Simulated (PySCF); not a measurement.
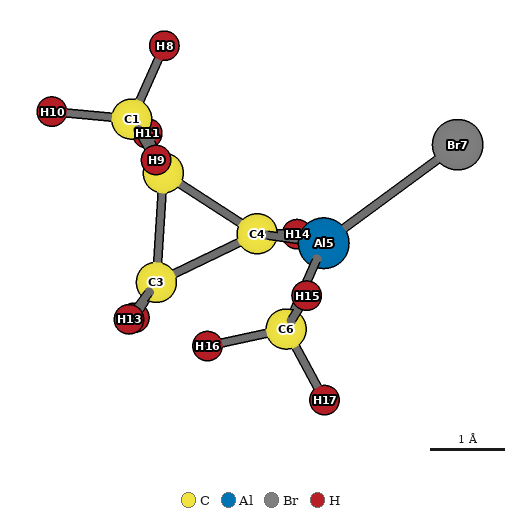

**Figure 1.** The input geometry (ball-and-stick view, seen at a tilt; atoms are numbered from 1 in the order of the input). Sticks mark near contacts.

NMR shielding calculation of C5H10AlBr

The run: NMR shielding calculation of C5H10AlBr. Method and program: GIAO PBE0/pcseg-1 NMR shielding, non-relativistic, gas phase (PySCF 2.14.0).

The geometry comes from this level: GFN2-xTB. It belongs to a series of runs on one base structure; here: PBE0/pcseg-1; grid level 4; aux def2-qzvpp-jkfit. Figures and captions count atoms from 1; the log counts them from 0 in places.

### Input file
```
{"job": {"kind": "nmr", "xc": "PBE0", "basis": "pcseg-1", "pop": true, "grid": 4, "scf": {"aux": "def2-qzvpp-jkfit"}}, "charge": 0, "multiplicity": 1}
C     -1.631550     0.405574     0.697286
C     -1.574509    -0.308023    -0.627921
C     -0.665450    -1.473852    -0.792624
C     -0.334714    -0.164825    -1.491279
Al     1.156140     0.863037    -0.694679
C      2.461669     0.225570     0.660656
Br     1.376580     2.998465    -1.438337
H     -2.037960     1.409555     0.575954
H     -0.620534     0.489479     1.114591
H     -2.250535    -0.134238     1.413203
H     -2.530030    -0.348232    -1.139802
H     -0.992013    -2.315111    -1.387256
H     -0.064479    -1.759804     0.062149
H     -0.543611    -0.177026    -2.563924
H      2.814688     1.048377     1.294325
H      2.072826    -0.549964     1.327075
H      3.356484    -0.196950     0.189015
```

The first line tells a small driver script what to run in PySCF; the rest is the geometry in Å.

Launch command:
```bash
OMP_NUM_THREADS=1 python <driver script> task.json out
```

### What the program printed
```
final grid: 359000 points
cycle   1  E = -3012.1264473464  dE = -5.118e-01  |g| = 4.591e-01  |ddm| = 4.014e+00
cycle   2  E = -3012.1147786678  dE =  1.167e-02  |g| = 5.109e-01  |ddm| = 1.059e+00
cycle   3  E = -3012.1871614870  dE = -7.238e-02  |g| = 4.147e-02  |ddm| = 5.556e-01
cycle   4  E = -3012.1875085604  dE = -3.471e-04  |g| = 2.071e-02  |ddm| = 7.919e-02
cycle   5  E = -3012.1876192392  dE = -1.107e-04  |g| = 3.665e-03  |ddm| = 2.781e-02
cycle   6  E = -3012.1876226994  dE = -3.460e-06  |g| = 1.333e-03  |ddm| = 5.634e-03
cycle   7  E = -3012.1876231468  dE = -4.474e-07  |g| = 3.330e-04  |ddm| = 1.821e-03
cycle   8  E = -3012.1876231768  dE = -2.996e-08  |g| = 5.014e-05  |ddm| = 3.751e-04
cycle   9  E = -3012.1876231773  dE = -5.789e-10  |g| = 1.980e-05  |ddm| = 8.435e-05
converged SCF energy = -3012.1876231773

GIAO shielding tensors (ppm)
atom      isotropic    diamagn.    paramagn.     s11        s22        s33       span
  0 C      167.048     249.367     -82.319    141.708    167.272    192.165     50.457
  1 C      181.516     252.881     -71.365    151.365    174.039    219.145     67.780
  2 C      183.464     251.500     -68.036    155.691    179.943    214.759     59.068
  3 C      182.063     252.589     -70.526    141.231    178.967    225.991     84.759
  4 Al     315.220     795.586    -480.366    246.102    315.742    383.816    137.714
  5 C      198.446     249.719     -51.272    188.353    200.046    206.940     18.587
  6 Br    2496.017    3124.417    -628.401   2081.713   2623.764   2782.574    700.860
  7 H       29.727      30.257      -0.530     25.693     27.669     35.817     10.125
  8 H       32.322      32.747      -0.425     27.336     32.885     36.743      9.407
  9 H       29.875      29.610       0.265     25.195     26.875     37.557     12.362
 10 H       30.839      31.844      -1.005     24.172     27.373     40.971     16.799
 11 H       31.057      31.074      -0.017     25.080     26.547     41.543     16.463
 12 H       31.698      32.245      -0.547     25.729     30.333     39.031     13.303
 13 H       31.802      31.745       0.057     24.901     28.350     42.156     17.255
 14 H       31.612      28.335       3.278     26.625     29.561     38.652     12.027
 15 H       31.686      30.787       0.898     26.309     30.570     38.178     11.870
 16 H       31.863      28.041       3.822     27.779     28.292     39.519     11.739
```

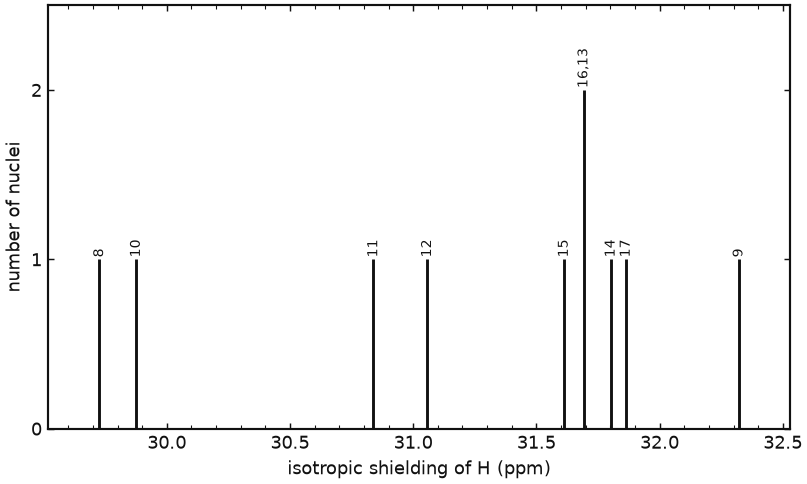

**Figure 2.** Isotropic shieldings of the hydrogen nuclei in this fixed geometry, labelled by atom number; shielding grows to the right, so chemical shift grows to the left. The least shielded is H8 (29.7 ppm), the most shielded H9 (32.3 ppm).

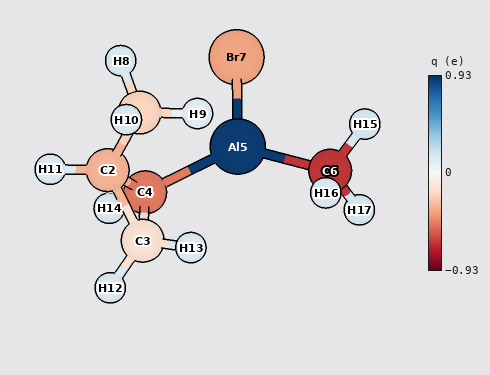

**Figure 3.** Mulliken charges, as the colour of each atom (ball-and-stick view, seen at a tilt; atoms are numbered from 1 in the order of the input; Mulliken charges depend strongly on the basis). By element: C −0.66 to −0.13, Al +0.89, Br −0.37 and H +0.08 to +0.15 e.

### Key numbers

```csv
quantity,value
outcome,converged
total energy,−3012.187623 hartree
HOMO,−7.52 eV
LUMO,−0.90 eV
dipole moment,2.44 D
"isotropic shielding, C",167.0 to 198.4 ppm
"isotropic shielding, Al",315.2 ppm
"isotropic shielding, Br",2496.0 ppm
"isotropic shielding, H",29.7 to 32.3 ppm
hardware,"1 CPU thread, shared host"
wall time,73 s
peak memory,0.76 GiB
```

### Remarks

Settings chosen away from the usual ones: PBE0/pcseg-1; grid level 4; aux def2-qzvpp-jkfit. Spin–orbit coupling is left out, which matters for the heavy atoms.

Hardware used: one thread of Arm Neoverse N1. The machine was shared with other jobs.
